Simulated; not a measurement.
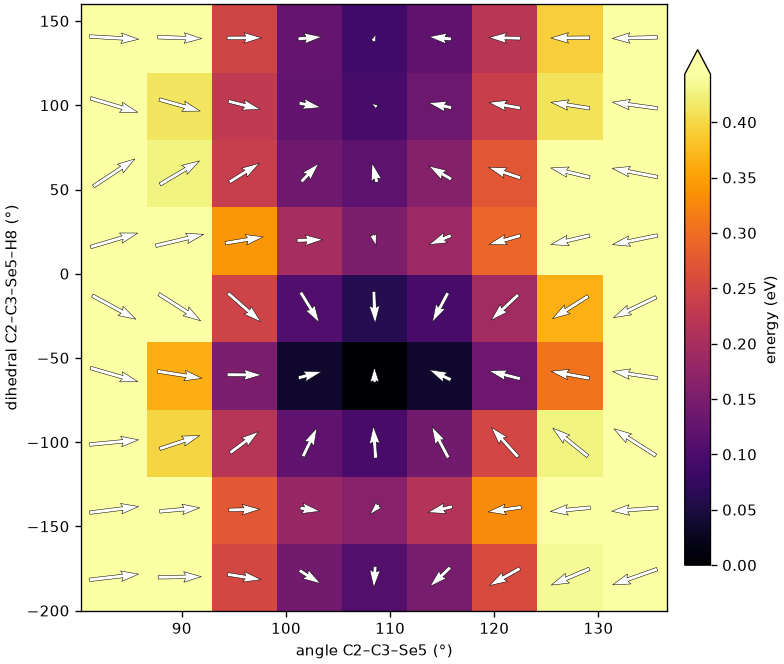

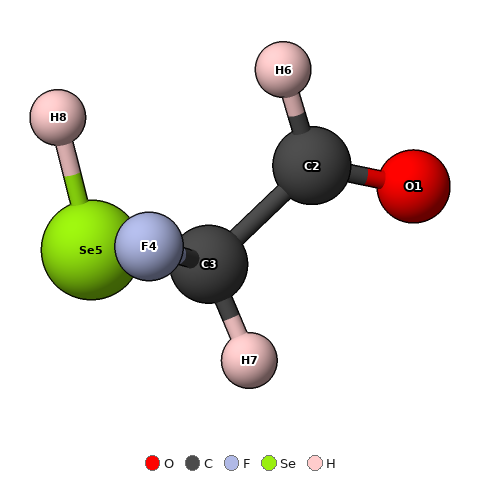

Energy landscape of C2H3FOSe, SMILES O=CC(F)[SeH]. Coordinates scanned: (1) angle C2–C3–Se5; (2) dihedral C2–C3–Se5–H8. Nothing is relaxed (all other coordinates rigid). Grid: 9 × 9 points. Points are written as (first, second). All energies are given in eV relative to the lowest grid point. Energies and slopes of some neighbouring points disagree (a jump in structure or state, or too coarse a mesh). Computed with RKS PBE0-D4/def2-SVP.

Drawn: one coloured cell a grid point, arrows along the force (downhill), their lengths compressed, one colour for all values above the top of the scale. The second picture is the structure at the lowest point.

Q: Where are the lowest and the highest points?

A: The lowest grid point is at (108.5°, −60°). Some other grid points that lie below all their computed neighbours, which need not make them true minima: (108.5°, 140°) (0.09 eV higher). The highest grid point, (83.5°, 20°), lies 1.07 eV above the lowest.

The values on the grid:

```tsv
dihedral C2–C3–Se5–H8 ↓, angle C2–C3–Se5 →	83.5	89.8	96.0	102.3	108.5	114.8	121.0	127.3	133.5
140	0.79	0.46	0.25	0.13	0.09	0.12	0.22	0.39	0.63
100	0.71	0.41	0.23	0.12	0.10	0.13	0.24	0.41	0.65
60	0.74	0.43	0.24	0.14	0.12	0.16	0.27	0.45	0.70
20	1.07	0.61	0.34	0.20	0.15	0.19	0.29	0.47	0.71
−20	0.94	0.50	0.25	0.11	0.06	0.09	0.19	0.36	0.60
−60	0.71	0.36	0.15	0.04	0.00	0.04	0.14	0.31	0.54
−100	0.69	0.40	0.22	0.12	0.10	0.14	0.25	0.43	0.67
−140	0.72	0.45	0.27	0.18	0.16	0.21	0.33	0.51	0.77
−180	0.77	0.45	0.25	0.14	0.11	0.15	0.26	0.44	0.68
```

Each point was launched as `dft run input.yaml --threads 1 --pin off --max-ram 2560MiB --backend cpu --events-out ev --progress --plain --runs-dir out`. Time for the 81 points that were run: 9.9 min on 1 thread of Arm Neoverse V2 (shared host).
